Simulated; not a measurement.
# In: one candidate of a structure search, part 2 of 4

The task: take a trial cell of In to zero force and stress, then test the end with a random kick.

DFT PBE, scalar-relativistic, plane waves, PAW.

**3. Relaxation on the finer mesh**

input.yaml

```yaml
crystal:
  lattice:
    - [3.43480192, 0.0, 0.0]
    - [-1.71740096, 2.97462572, 0.0]
    - [0.0, 0.0, 17.97198356]
  atoms:
    - { symbol: In, position: [0.0, 0.0, 0.78571429] }
    - { symbol: In, position: [0.33333333, 0.66666667, 0.92857143] }
    - { symbol: In, position: [0.66666667, 0.33333333, 0.07142857] }
    - { symbol: In, position: [0.0, 0.0, 0.21428571] }
    - { symbol: In, position: [0.66666667, 0.33333333, 0.35714286] }
    - { symbol: In, position: [0.0, 0.0, 0.5] }
    - { symbol: In, position: [0.33333333, 0.66666667, 0.64285714] }
basis:
  ecutwfc: 420
kpoints:
  mp_grid: { grid: [12, 12, 2] }
hamiltonian:
  xc: pbe
scf:
  occupations: { method: gaussian, width: 0.1 }
output:
  forces: true
  stress: true
  eigenvalues: true
  write_density: true
  write_potential: true
  elf: true
  volumetric_format: npy
relax:
  adjacent_minimum: "off"
  f_tol: 0.01
  max_steps: 80
  cell: { stress_tol: 0.05 }
```

On the command line:

```sh
$ dft run input.yaml --threads 1 --pin off --max-ram 2560MiB --backend cpu --events-out ev --progress --plain --runs-dir out
```

The log of the run:

```text
Warning: RAYON_NUM_THREADS=1 ignored (pool sized by the plan → 1); use --threads N
Engine: dft, aarch64-unknown-linux-gnu
Pseudopotentials: kind: paw
Pseudopotential: In, paw, valence charge 13, recommended cutoff 420 eV (normal), In.paw
Functional definition: PBE
  parameter kappa = 0.804
  parameter beta = 0.06672455060314922
  exchange = pbe_x(kappa = kappa, mu = beta*pi^2/3)
  correlation = pbe_c(beta = beta)
Crystal: 7 atoms, lattice volume = 183.624 Å³
Basis set: ecut = 420 eV, 3565 PW (Γ), exchange–correlation on 48×48×250 points (8 copies of the dense FFT grid, shifted against one another)
Bands: 55, of which v1, the nominal top of the filled ones, is band 46 counted from 1 (45 counted from 0)
Symmetry: 12 space group operations
Space group: P-3m1 (ITA 164), of the structure as read, at distance tolerance 5.7e-5 Å
k-points: 38 of 288
Non-local potential: In, projectors of the file, l = 0: 2, l = 1: 2, l = 2: 2, l = 3: 2
PAW form: soft (Blöchl's): semilocal exchange-correlation on the pseudo side does not see the compensation charge
PAW one-centre angular grid: In, 590 points (default); XC on 64 Gauss nodes
Initial density: superposition of atomic densities (neutral atoms: chi_scale 0, normalization atom), corrected by the library's trained network
Initial wavefunctions: pseudopotential atomic-orbital guess
Functional: x = pbe(κ = 0.804, μ = 0.2195149727645171), c = pbe(β = 0.06672455060314922)
SCF iter   1: F=—  HF=-39184.802244 eV  |F-HF|=—  |Δ(HF+E_count)|=         —  Δρ=1.53e-3  dr2=5.32e-3  ethr=1.77e-3  ⟨swp⟩=7.5  Hψ=8141  notcnv=0  defer=1
preconditioner: auto → Kerker (q_TF=auto, 2.427 Å⁻¹)  [metal: Δε(μ)=0.024 eV  Ē_g=14.915 eV  σ=0.100 eV  W_gap=0.14  n_scr=54 (ndim 8)  ℏωp=26.1 eV  f_vac=0.000  D(μ)=3.55/eV (n_scr^D=10)]
SCF iter   2: F=—  HF=-39184.794004 eV  |F-HF|=—  |Δ(HF+E_count)|=   8.24e-3  Δρ=8.35e-4  dr2=2.24e-3  ethr=5.84e-6  ⟨swp⟩=2.0  Hψ=3984  notcnv=0  defer=2
SCF iter   3: F=—  HF=-39184.793789 eV  |F-HF|=—  |Δ(HF+E_count)|=   2.14e-4  Δρ=5.77e-4  dr2=5.10e-4  ethr=2.46e-6  ⟨swp⟩=2.1  Hψ=3670  notcnv=0  defer=2
SCF iter   4: F=—  HF=-39184.793719 eV  |F-HF|=—  |Δ(HF+E_count)|=   7.08e-5  Δρ=2.75e-4  dr2=9.74e-5  ethr=5.61e-7  ⟨swp⟩=1.3  Hψ=1985  notcnv=0  defer=2
SCF iter   5: F=—  HF=-39184.793569 eV  |F-HF|=—  |Δ(HF+E_count)|=   1.50e-4  Δρ=2.61e-5  dr2=1.02e-6  ethr=1.07e-7  ⟨swp⟩=2.0  Hψ=3690  notcnv=0  defer=2
SCF iter   6: F=—  HF=-39184.793569 eV  |F-HF|=—  |Δ(HF+E_count)|=   4.41e-7  Δρ=1.11e-5  dr2=1.70e-7  ethr=1.12e-9  ⟨swp⟩=2.0  Hψ=2335  notcnv=0  defer=2
SCF iter   7: F=-39184.793569 eV  HF=-39184.793569 eV  |F-HF|=7.06e-9  |Δ(HF+E_count)|=   4.28e-8  Δρ=1.15e-6  dr2=8.63e-9  ethr=1.10e-10  ⟨swp⟩=12.0  Hψ=13138  notcnv=0
SCF 1 converged in 7 iterations: F = -39184.793569 eV  dr2 = 8.63e-9
relax step   1: F+E_penalty+E_count = -39184.79356931 eV  Δ(F+E_penalty+E_count) = +0.000e0 eV  max|allowed force component| = 1.408e-2 eV/Å  Δτ_max = 0.0000 Å  P = +2.250 GPa  Ω = 183.624 Å³  (7 SCF iters, dr2 threshold 1.00e-7 eV, accepted)
Crystal: 7 atoms, lattice volume = 194.690 Å³
Basis set: ecut = 420 eV, 3777 PW (Γ), exchange–correlation on 48×48×250 points (8 copies of the dense FFT grid, shifted against one another)
Initial density: handed on by an earlier stage of this run
Initial wavefunctions: those handed on with the density
iter 1 solved again at ethr=5.18e-6 eV; its pass at ethr=3.10e-3 eV (dr2=4.71e-3 eV) is discarded
SCF iter   1: F=—  HF=-39184.897586 eV  |F-HF|=—  |Δ(HF+E_count)|=         —  Δρ=1.36e-3  dr2=4.71e-3  ethr=5.18e-6  ⟨swp⟩=1.7  Hψ=12381  notcnv=0
preconditioner: auto → Kerker (q_TF=auto, 2.403 Å⁻¹)  [metal: Δε(μ)=0.034 eV  Ē_g=14.805 eV  σ=0.100 eV  W_gap=0.19  n_scr=56 (ndim 8)  ℏωp=25.4 eV  f_vac=0.000  D(μ)=3.31/eV (n_scr^D=10)]
SCF iter   2: F=—  HF=-39184.896804 eV  |F-HF|=—  |Δ(HF+E_count)|=   7.82e-4  Δρ=9.15e-4  dr2=1.94e-3  ethr=5.17e-6  ⟨swp⟩=2.0  Hψ=3541  notcnv=0
SCF iter   3: F=—  HF=-39184.896540 eV  |F-HF|=—  |Δ(HF+E_count)|=   2.64e-4  Δρ=2.02e-4  dr2=1.20e-4  ethr=2.13e-6  ⟨swp⟩=2.0  Hψ=3821  notcnv=0
SCF iter   4: F=—  HF=-39184.896417 eV  |F-HF|=—  |Δ(HF+E_count)|=   1.23e-4  Δρ=4.36e-5  dr2=4.18e-6  ethr=1.32e-7  ⟨swp⟩=2.2  Hψ=3825  notcnv=0
SCF iter   5: F=-39184.896418 eV  HF=-39184.896418 eV  |F-HF|=6.20e-8  |Δ(HF+E_count)|=   1.25e-6  Δρ=6.84e-6  dr2=1.79e-7  ethr=7.69e-10  ⟨swp⟩=11.5  Hψ=15663  notcnv=0
SCF 2 converged in 5 iterations: F = -39184.896418 eV  dr2 = 1.79e-7
relax step   2: F+E_penalty+E_count = -39184.89641834 eV  Δ(F+E_penalty+E_count) = -1.028e-1 eV  max|allowed force component| = 2.177e-2 eV/Å  Δτ_max = 0.0043 Å  P = -0.220 GPa  Ω = 194.690 Å³  energy of the carried Pulay correction = -2.868e-3 eV  (5 SCF iters, dr2 threshold 7.00e-7 eV, accepted)
Crystal: 7 atoms, lattice volume = 193.887 Å³
Basis set: ecut = 420 eV, 3747 PW (Γ), exchange–correlation on 48×48×250 points (8 copies of the dense FFT grid, shifted against one another)
iter 1 solved again at ethr=8.62e-7 eV; its pass at ethr=3.10e-3 eV (dr2=7.84e-4 eV) is discarded
SCF iter   1: F=—  HF=-39184.903193 eV  |F-HF|=—  |Δ(HF+E_count)|=         —  Δρ=4.06e-4  dr2=7.44e-4  ethr=8.62e-7  ⟨swp⟩=3.2  Hψ=12050  notcnv=0
preconditioner: auto → Kerker (q_TF=auto, 2.405 Å⁻¹)  [metal: Δε(μ)=0.004 eV  Ē_g=14.800 eV  σ=0.100 eV  W_gap=0.02  n_scr=56 (ndim 8)  ℏωp=25.4 eV  f_vac=0.000  D(μ)=3.40/eV (n_scr^D=10)]
SCF iter   2: F=—  HF=-39184.903137 eV  |F-HF|=—  |Δ(HF+E_count)|=   5.55e-5  Δρ=2.72e-4  dr2=3.75e-4  ethr=8.17e-7  ⟨swp⟩=1.0  Hψ=2090  notcnv=0
SCF iter   3: F=—  HF=-39184.902972 eV  |F-HF|=—  |Δ(HF+E_count)|=   1.65e-4  Δρ=4.29e-5  dr2=1.22e-5  ethr=4.12e-7  ⟨swp⟩=1.7  Hψ=2172  notcnv=0
SCF iter   4: F=-39184.902972 eV  HF=-39184.902972 eV  |F-HF|=1.70e-7  |Δ(HF+E_count)|=   1.95e-7  Δρ=1.38e-5  dr2=4.23e-7  ethr=5.44e-10  ⟨swp⟩=10.0  Hψ=15259  notcnv=0
the search or the solves at the SCF's close seem to have found levels that the self-consistency loop had missed (the run counts 1). By its estimate they hold under 1e-12 electrons; where the run keeps them, the occupations were computed again with them
SCF 3 converged in 4 iterations: F = -39184.902972 eV  dr2 = 4.23e-7
relax step   3: F+E_penalty+E_count = -39184.90297207 eV  Δ(F+E_penalty+E_count) = -6.554e-3 eV  max|allowed force component| = 7.361e-3 eV/Å  Δτ_max = 0.0081 Å  P = -0.118 GPa  Ω = 193.887 Å³  energy of the carried Pulay correction = -2.670e-3 eV  (4 SCF iters, dr2 threshold 4.95e-7 eV, accepted)
[... 10 lines left out ...]
relax step   4: F+E_penalty+E_count = -39184.90564970 eV  Δ(F+E_penalty+E_count) = -2.678e-3 eV  max|allowed force component| = 7.439e-3 eV/Å  Δτ_max = 0.0041 Å  P = +0.127 GPa  Ω = 192.071 Å³  energy of the carried Pulay correction = -2.214e-3 eV  (5 SCF iters, dr2 threshold 2.14e-7 eV, accepted)
[... 10 lines left out ...]
relax step   5: F+E_penalty+E_count = -39184.90829321 eV  Δ(F+E_penalty+E_count) = -2.644e-3 eV  max|allowed force component| = 5.842e-4 eV/Å  Δτ_max = 0.0021 Å  P = -0.017 GPa  Ω = 193.036 Å³  energy of the carried Pulay correction = -2.457e-3 eV  (5 SCF iters, dr2 threshold 2.47e-7 eV, accepted)
[... 8 lines left out ...]
relax step   6: F+E_penalty+E_count = -39184.90861300 eV  Δ(F+E_penalty+E_count) = -3.198e-4 eV  max|allowed force component| = 3.583e-3 eV/Å  Δτ_max = 0.0007 Å  P = -0.005 GPa  Ω = 192.891 Å³  energy of the carried Pulay correction = -2.421e-3 eV  (4 SCF iters, dr2 threshold 2.58e-8 eV, accepted)
Basis set: ecut = 420 eV, 3747 PW (Γ), exchange–correlation on 48×48×256 points (8 copies of the dense FFT grid, shifted against one another)
Initial wavefunctions: pseudopotential atomic-orbital guess (no wavefunctions were taken with the density)
iter 1 solved again at ethr=4.91e-7 eV; its pass at ethr=3.10e-3 eV (dr2=4.47e-4 eV) is discarded
SCF iter   1: F=—  HF=-39184.910551 eV  |F-HF|=—  |Δ(HF+E_count)|=         —  Δρ=9.94e-5  dr2=3.62e-6  ethr=4.91e-7  ⟨swp⟩=2.6  Hψ=12218  notcnv=0
SCF iter   2: F=—  HF=-39184.910553 eV  |F-HF|=—  |Δ(HF+E_count)|=   2.47e-6  Δρ=4.80e-5  dr2=7.55e-7  ethr=3.97e-9  ⟨swp⟩=2.0  Hψ=3799  notcnv=0
SCF iter   3: F=—  HF=-39184.910555 eV  |F-HF|=—  |Δ(HF+E_count)|=   1.56e-6  Δρ=1.15e-5  dr2=6.85e-8  ethr=8.30e-10  ⟨swp⟩=2.7  Hψ=3859  notcnv=0
SCF iter   4: F=—  HF=-39184.910555 eV  |F-HF|=—  |Δ(HF+E_count)|=   7.05e-8  Δρ=7.39e-7  dr2=9.94e-10  ethr=7.53e-11  ⟨swp⟩=2.5  Hψ=3744  notcnv=0
SCF iter   5: F=—  HF=-39184.910555 eV  |F-HF|=—  |Δ(HF+E_count)|=  1.46e-10  Δρ=2.51e-7  dr2=7.27e-11  ethr=1.00e-12  ⟨swp⟩=8.0  Hψ=10902  notcnv=0
SCF iter   6: F=-39184.910555 eV  HF=-39184.910555 eV  |F-HF|=7.28e-12  |Δ(HF+E_count)|=  1.46e-11  Δρ=3.65e-8  dr2=4.26e-12  ethr=1.00e-12  ⟨swp⟩=5.0  Hψ=7883  notcnv=0
SCF 7 converged in 6 iterations: F = -39184.910555 eV  dr2 = 4.26e-12
relax step   7: F+E_penalty+E_count = -39184.91055484 eV  Δ(F+E_penalty+E_count) = -1.942e-3 eV  max|allowed force component| = 3.609e-3 eV/Å  Δτ_max = 0.0000 Å  P = -0.013 GPa  Ω = 192.891 Å³  stress off target by 3.86e-2 GPa  SCF on the basis re-selected at this cell (its energy is not comparable with the rows above)  (6 SCF iters)
basis re-selected at this cell: Δ(F+E_penalty+E_count) = -1.942e-3 eV, ΔP = -0.009 GPa vs the last step (what re-selecting the basis moved, of the pressure what is left beyond the Pulay correction that the steps carried, after the strain that the cell walked since its last selection, with what the two solves' SCF thresholds leave and, on support functions, any second-order correction that the steps lacked; it is no measure of the basis error at this ecutwfc). The dense FFT grid was sized anew with the basis: this SCF ran on 24×24×128 points, the steps before it on 24×24×125, so part of this shift can come from that change (see relax.cell in the input reference). This SCF's stress stands 3.86e-2 GPa from its target on what of the cell is left free (relax.cell.stress_tol is 5.00e-2 GPa) and its largest allowed force component is 3.61e-3 eV/Å (relax.f_tol is 1.00e-2 eV/Å): within both
SCF converged after 6 iterations
Free energy (F): -39184.910555 eV
Harris-Foulkes:  -39184.910555 eV  (|F-HF|=7.28e-12)
Internal energy: -39184.896948 eV  (E = F + TS)
E sigma→0 (E₀):  -39184.903751 eV
Entropy (-TS):   -0.013607 eV (-1.944 meV/atom)
Fermi energy:    9.545622 eV
--- Per-component energies (eV) ---
  E_band       = -223.432931
  E_kinetic    = 1685.624090
  E_local      = -7747.226316  (includes V_loc(G=0)·N_el)
  E_nonlocal   = 2562.196865
  E_hartree    = 3032.336780
  E_xc         = -1510.683343
  E_vxc        = -697.930555  (∫ρ·V_xc dr)
  E_paw        = -29063.775791  (= ΣΔE_a)
  E_vpaw       = -2090.770608  (= ΣTr[D̂ρ^β])
  E_aug_tail   = 0.000176  (compensation charges beyond the density's cutoff)
  E_ewald      = -8143.369408
  E_smearing   = -0.013607  (= −TS)
  E_closure    = 0.000000  (closes the sum)
  Σ components = -39184.910555   (vs F -39184.910555, Δ=0.00e0)
--- Forces (eV/Å), atoms counted from 1 ---
  atom   1  In    -0.00000000    -0.00000000    -0.00210835
  atom   2  In     0.00000000    -0.00000000     0.00360899
  atom   3  In     0.00000000     0.00000000    -0.00360899
  atom   4  In     0.00000000     0.00000000     0.00210835
  atom   5  In    -0.00000000    -0.00000000    -0.00136083
  atom   6  In     0.00000000     0.00000000     0.00000000
  atom   7  In     0.00000000     0.00000000     0.00136083
  max |Σ_I F_I| component: 2.31e-17 eV/Å
--- Stress (GPa, compression-positive) ---
       -0.000689       0.000000      -0.000000
        0.000000      -0.000689      -0.000000
       -0.000000      -0.000000      -0.038591
  P = ⅓ Tr σ = -0.0133 GPa (-0.133 kbar)
--- Band table (eV; the first three rows and the last of 38) ---
  k-point 0: bands = ["-5.0842", "-5.0819", "-5.0552", "-5.0541", "-5.0415", "-5.0415", "-5.0320", "-5.0320", "-5.0314", "-5.0311", "-5.0311", "-5.0237", "-5.0193", "-5.0173", "-5.0173", "-5.0163", "-5.0163", "-4.9991", "-4.9991", "-4.9966", "-4.9966", "-4.9217", "-4.9217", "-4.9084", "-4.9084", "-4.8802", "-4.8802", "-4.8261", "-4.8261", "-4.8158", "-4.8158", "-4.7655", "-4.7655", "-4.7641", "-4.7641", "0.3519", "0.7826", "0.8127", "2.1511", "2.1628", "4.4104", "4.4322", "7.7769", "7.7884", "11.7832", "11.7939", "16.4526", "16.5333", "17.3259", "17.3259", "17.3579", "17.3579", "17.9594", "17.9594", "17.9729"]
  k-point 1: bands = ["-5.0878", "-5.0710", "-5.0701", "-5.0431", "-5.0378", "-5.0378", "-5.0372", "-5.0372", "-5.0359", "-5.0308", "-5.0308", "-5.0223", "-5.0196", "-5.0180", "-5.0180", "-5.0141", "-5.0141", "-5.0027", "-5.0027", "-4.9923", "-4.9923", "-4.9235", "-4.9235", "-4.9126", "-4.9126", "-4.8603", "-4.8603", "-4.8545", "-4.8545", "-4.7911", "-4.7911", "-4.7841", "-4.7841", "-4.7568", "-4.7568", "0.4550", "0.4705", "1.3565", "1.3660", "3.1656", "3.2013", "5.5107", "6.4735", "9.6626", "9.6918", "14.0709", "14.0833", "17.2568", "17.2568", "17.5464", "17.5464", "17.6352", "17.6352", "18.3831", "18.3831"]
  k-point 2: bands = ["-5.0784", "-5.0763", "-5.0632", "-5.0539", "-5.0494", "-5.0384", "-5.0369", "-5.0301", "-5.0296", "-5.0262", "-5.0212", "-5.0208", "-5.0157", "-5.0051", "-5.0036", "-4.9999", "-4.9991", "-4.9937", "-4.9902", "-4.9850", "-4.9807", "-4.9279", "-4.9222", "-4.9172", "-4.9167", "-4.8775", "-4.8751", "-4.8387", "-4.8327", "-4.8171", "-4.8098", "-4.7806", "-4.7751", "-4.7664", "-4.7601", "0.4795", "0.9114", "0.9414", "2.2808", "2.2925", "4.5347", "4.5566", "7.9063", "7.9173", "11.8928", "11.9036", "15.7553", "16.0602", "16.2477", "16.4963", "16.5741", "16.6026", "16.8838", "17.0893", "17.0907"]
  k-point 37: bands = ["-5.1294", "-5.1294", "-5.1018", "-5.0735", "-5.0613", "-5.0613", "-5.0511", "-5.0511", "-5.0065", "-5.0053", "-4.9661", "-4.9661", "-4.9385", "-4.9321", "-4.9321", "-4.9275", "-4.9275", "-4.9133", "-4.9130", "-4.9104", "-4.9104", "-4.8811", "-4.8811", "-4.8730", "-4.8695", "-4.8695", "-4.8174", "-4.8174", "-4.7774", "-4.7768", "-4.7696", "-4.7696", "-4.7610", "-4.7610", "-4.7518", "6.1673", "6.2234", "6.2234", "6.3503", "6.6266", "6.6266", "6.7858", "8.1239", "8.1355", "8.1355", "8.3031", "8.3031", "9.3644", "9.4865", "9.8049", "9.8049", "9.8717", "9.8717", "11.6008", "11.7643"]
--- Relaxed structure (6 steps of the walk, 6 accepted, 1 SCFs on fresh bases) ---
  F+E_penalty+E_count = -39184.91055484 eV   max|allowed force component| = 3.609e-3 eV/Å   (the final SCF, on the basis selected at the relaxed cell)
  cell:  # Å, volume = 192.8913 Å³
    - [3.4182124499980335, -5.704114122628862e-32, 1.4200837519987947e-17]
    - [-1.7091062249990168, 2.960258817230542, -7.100418759994021e-18]
    - [7.430332938501771e-17, -2.5332991813912357e-31, 19.06268231996955]
  atoms:
    - { symbol: In, position: [-2.552344447726347e-19, 1.4864824079139652e-32, 0.7850552284169888] }
    - { symbol: In, position: [0.3333333333333333, 0.6666666666666666, 0.927777910555027] }
    - { symbol: In, position: [0.6666666666666666, 0.3333333333333333, 0.0722220894449729] }
    - { symbol: In, position: [2.552344447726424e-19, -1.5133825328970847e-32, 0.21494477158301123] }
    - { symbol: In, position: [0.6666666666666666, 0.3333333333333333, 0.3570502567313625] }
    - { symbol: In, position: [0.0, -4.1506353304901174e-34, 0.5] }
    - { symbol: In, position: [0.3333333333333333, 0.6666666666666666, 0.6429497432686374] }
```

It took 1.9 min on 1 thread of Arm Neoverse V2, shared host; peak memory 0.59 GiB.

Step by step:

| step | energy from step 1 (eV/cell) | largest force component (eV/Å) | pressure (GPa) | volume (Å³) |
| --- | --- | --- | --- | --- |
| 1 | 0.0000 | 0.0141 | 2.25 | 183.62 |
| 2 | -0.1028 | 0.0218 | -0.22 | 194.69 |
| 3 | -0.1094 | 0.0074 | -0.12 | 193.89 |
| 4 | -0.1121 | 0.0074 | 0.13 | 192.07 |
| 5 | -0.1147 | 0.0006 | -0.02 | 193.04 |
| 6 | -0.1150 | 0.0036 | 0.00 | 192.89 |
| 7 | -0.1170 | 0.0036 | -0.01 | 192.89 |

Step 1 is the start. Step 7 repeats the geometry before it on a plane-wave basis chosen anew for that cell, so its energy need not be comparable with the rows above.

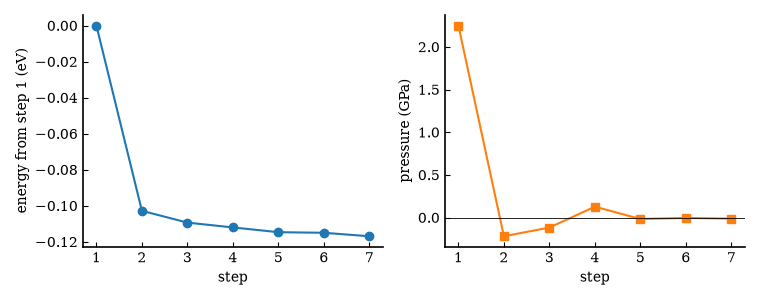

Energy and pressure along the relaxation.

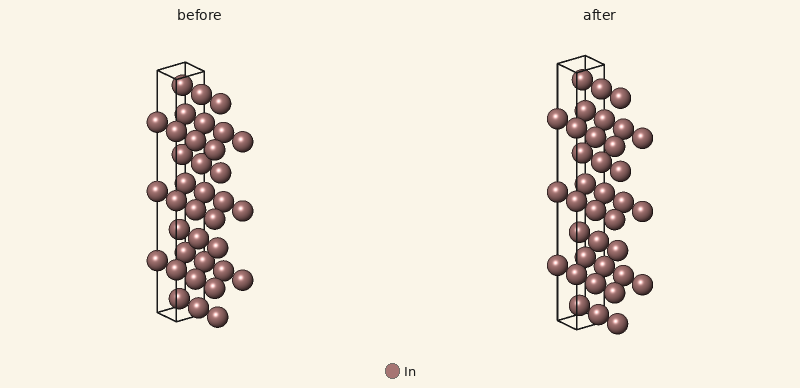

Before and after, at one scale.

|  | before | after | change |
| --- | --- | --- | --- |
| a (Å) | 3.435 | 3.418 | -0.5 % |
| b (Å) | 3.435 | 3.418 | -0.5 % |
| c (Å) | 17.972 | 19.063 | +6.1 % |
| volume (Å³/atom) | 26.23 | 27.56 | +5.0 % |
| shortest distance (Å) | 3.244 | 3.352 | +3.3 % |
| space group (0.01 Å) | P-3m1 | P-3m1 | same |

The run keeps the 12 symmetry operations of the start, so it could not have lowered the symmetry.

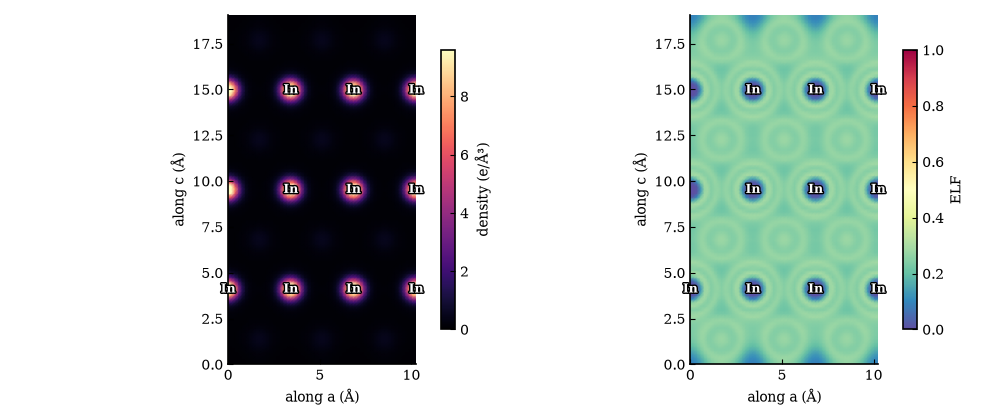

Density (left) and ELF (right) in a lattice plane of the grid's cell (edges 3.42 and 19.06 Å, at 0.000 of the third edge), which holds In. Only atoms in the plane are labelled; the density scale stops at 9.59 e/Å³. Both are smooth fields of the valence electrons: close to the nuclei they are not physical.

(Continued in part 3 of 4.)
